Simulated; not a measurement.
## Electronic structure of C2H9BGe (SMILES C[BH][GeH2][CH3]) in real space

Input file:

```
crystal:
  periodic: [false, false, false]
  atoms:
    - { symbol: C, position_ang: [-1.0146, 1.7729, -0.8218] }
    - { symbol: B, position_ang: [-1.0117, 0.5728, 0.1495] }
    - { symbol: Ge, position_ang: [0.7403, -0.1844, 0.7016] }
    - { symbol: C, position_ang: [0.9617, -2.0301, 0.1412] }
    - { symbol: H, position_ang: [-0.5631, 1.5477, -1.8073] }
    - { symbol: H, position_ang: [-0.5416, 2.6964, -0.3719] }
    - { symbol: H, position_ang: [-2.0934, 2.0922, -1.028] }
    - { symbol: H, position_ang: [-1.9689, 0.1048, 0.5417] }
    - { symbol: H, position_ang: [0.9067, -0.0926, 2.3] }
    - { symbol: H, position_ang: [1.9167, 0.6298, 0.0785] }
    - { symbol: H, position_ang: [0.20352, -2.66419, 0.48827] }
    - { symbol: H, position_ang: [0.90206, -2.01664, -1.01748] }
    - { symbol: H, position_ang: [2.0371, -2.32119, 0.37241] }
basis:
  gaussian: { orbitals: def2-SVP }
hamiltonian:
  xc: b3lyp
  dispersion: d4
relax:
  f_tol: 0.015
  max_steps: 40
output:
  orbitals: {}
```

Command:

```sh
dft run input.yaml --threads 2 --pin off --max-ram 3072MiB --backend cpu --events-out ev --progress --plain --runs-dir out
```

The fields are those of the relaxed geometry.

Level of theory: RKS B3LYP-D4/def2-SVP.

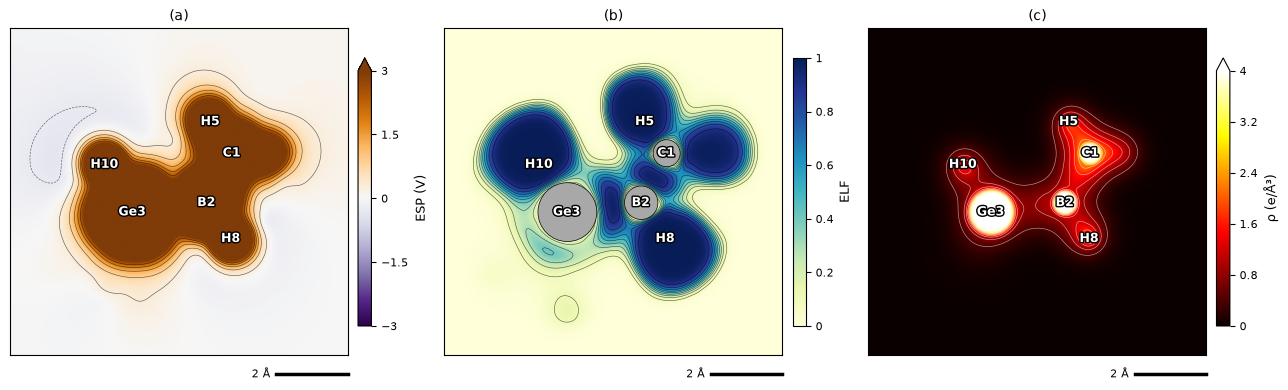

Figure 1. (a) molecular electrostatic potential; (b) ELF; (c) electron density on the plane of atoms Ge3, B2 and H8. Grey discs cover the atomic cores in the ELF map.

### What do the fields say about this system?

The section cuts through C, B, Ge and H sites. C–B (1.56 Å): ρ is about 1.4 e/Å³ halfway; the ELF peaks at about 1 between the atoms: a shared electron pair. Ge–B (2.08 Å): ρ is about 0.76 e/Å³ halfway; the ELF peaks at about 0.95 in the valence shell of B, 0.8 Å from its nucleus, and is about 0.85 at the midpoint. C–H (1.10 Å): ρ is about 1.9 e/Å³ halfway; the ELF climbs to about 1 towards the hydrogen, as it does in any bond to H; an ordinary covalent bond to hydrogen. B–H (1.21 Å): the density is about 1.2 e/Å³ at the midpoint; the ELF climbs to about 1 towards the hydrogen: an ordinary covalent bond to hydrogen. Ge–H (1.55 Å): ρ is about 1 e/Å³ halfway; the ELF climbs to about 1 towards the hydrogen. In this plane, outside the dense part of the molecule, the potential is most negative (−0.4 V) near H10.

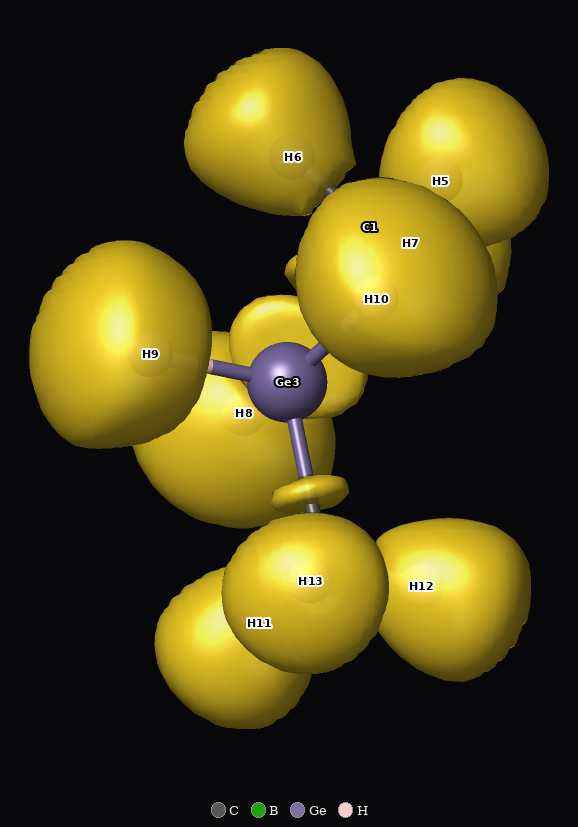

Figure 2. Isosurface of the electron localisation function at 0.85 (yellow), seen at an oblique angle. Only the valence region is drawn (cores and ρ < 0.01 e/Å³ removed).

### Describe the localisation domains.

The surface consists of one region between bonded B–C atoms (shared pairs), one region between bonded B–Ge atoms (shared pairs), nine regions around hydrogen nuclei and one lobe of the valence shell of C pointing towards Ge (polar bonds).


 C–Ge (1.98 Å): the ELF peaks at about 0.95 in the valence shell of C, 0.7 Å from its nucleus, and is about 0.70 at the midpoint.

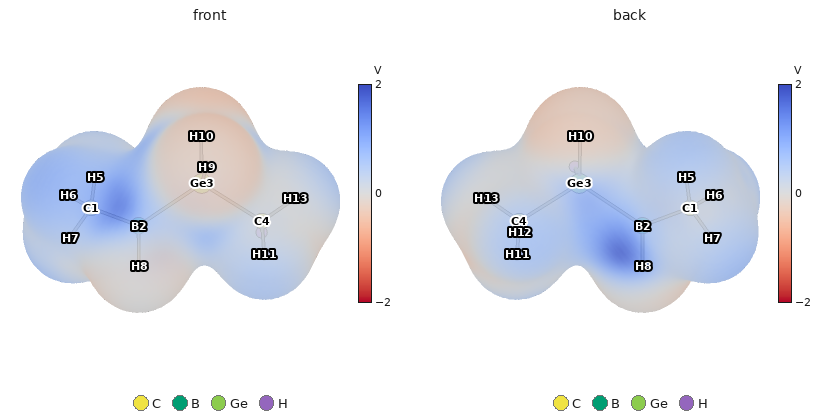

Figure 3. The electrostatic potential painted on the density surface at 0.002 e/bohr³, seen from the front and from behind; red is negative and blue positive.

### Which sites attract a positive test charge, and which a negative one?

A positive charge is drawn to the negative regions and a negative charge to the positive ones. The most negative region (about −0.4 V, or −9 kcal/mol for a unit charge) lies over H9 and H10, the most positive (about +1.5 V, or +35 kcal/mol for a unit charge) over B2.

Cost: the B3LYP-D4/def2-SVP relaxation behind this (13 atoms in its input) took 81 s (wall time) on 2 threads of Arm Neoverse V1, with a peak memory of 0.29 GiB. The host was shared, so the time is rough. The program was a development build.
